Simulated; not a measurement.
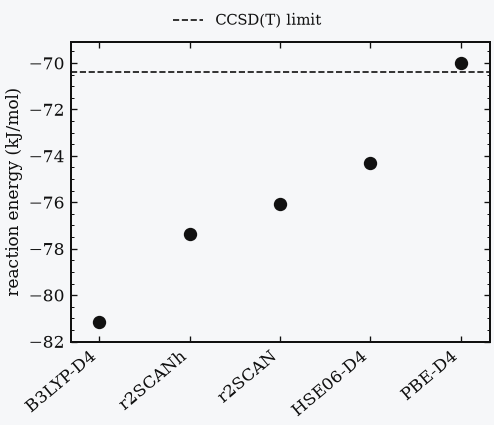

Electronic reaction energy of BH₂TeCl (ClB[TeH]) + NH₃ (N) → BNH₃Cl (NBCl) + H₂Te ([TeH2]) (SMILES in brackets) at several levels (functionals in def2-TZVPP unless a basis is named), isolated molecules at PBE0-D4 triple-zeta geometries, minima by their frequencies, no zero-point or thermal terms. The line is frozen-core CCSD(T) at the basis limit (MP2 extrapolated from triple and quadruple zeta, plus CCSD(T) less MP2 in a smaller set). No dispersion term is added to r2SCANh and r2SCAN. Core potentials past Kr. The limit lies 4.7 kJ/mol from CCSD(T)/def2-TZVPP, so the line itself is uncertain by a part of that.

What do zero-point energy and temperature add?

Zero-point change −5.3 kJ/mol; at 298.15 K and 1 bar the CCSD(T) limit plus thermal terms gives an enthalpy of reaction of −77.1 and a free energy of −77.5 kJ/mol (harmonic PBE0-D4 modes, ideal gas).

What range do the values span, the line included?

From −81.1 kJ/mol (B3LYP-D4) to −70.0 kJ/mol (PBE-D4).

Note: outer-core shells are correlated without core-valence functions, which makes the correlated values less sure; spin-orbit coupling is left out, and with Te it can shift these values.
